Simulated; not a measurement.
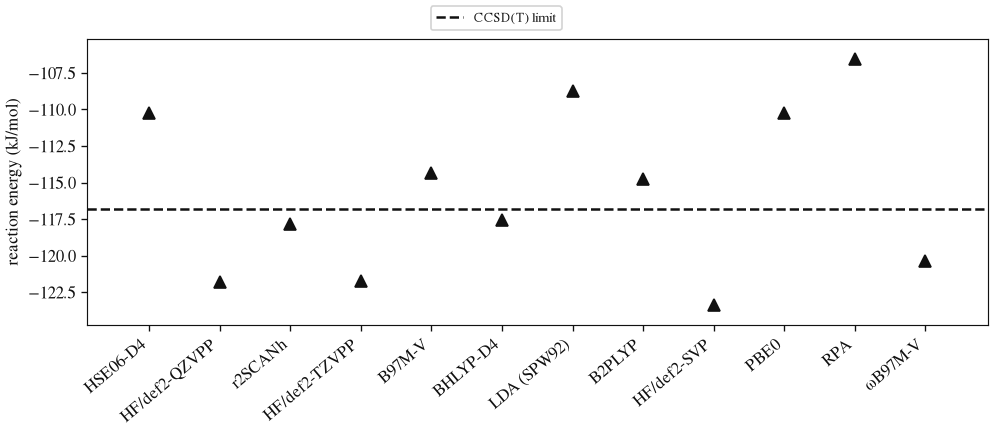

Electronic reaction energy of CH₆Cl₂Si₂ (C[Si]([SiH3])(Cl)Cl) + C₃H₈Se (CC[Se]C) → C₂H₆Cl₂Si (C[Si](C)(Cl)Cl) + C₂H₈SeSi (CC[Se][SiH3]) (SMILES in brackets) at several levels (functionals in def2-TZVPP unless a basis is named), isolated molecules at PBE0-D4 triple-zeta geometries, minima by their frequencies, no zero-point or thermal terms. The line is frozen-core CCSD(T) at the basis limit (MP2 extrapolated from triple and quadruple zeta, plus CCSD(T) less MP2 in a smaller set). B2PLYP and RPA hold a correlation term that converges slowly with the basis, so part of the distance to the limit is basis error. No dispersion term is added to r2SCANh, B2PLYP and PBE0. The distance of HF/def2-SVP to the limit includes basis error.

> What do zero-point energy and temperature add?

Zero-point change 0.6 kJ/mol; at 298.15 K and 1 bar the CCSD(T) limit plus thermal terms gives an enthalpy of reaction of −117.0 and a free energy of −114.1 kJ/mol (harmonic PBE0-D4 modes, ideal gas).

> Which level comes closest to the line (CCSD(T) limit), and which misses most?

Closest BHLYP-D4 (−117.6 kJ/mol), against −116.8 kJ/mol; farthest RPA (−106.5 kJ/mol).

Note: no scalar relativity up to krypton; outer-core shells are correlated without core-valence functions, which makes the correlated values less sure; one conformer of each flexible molecule.
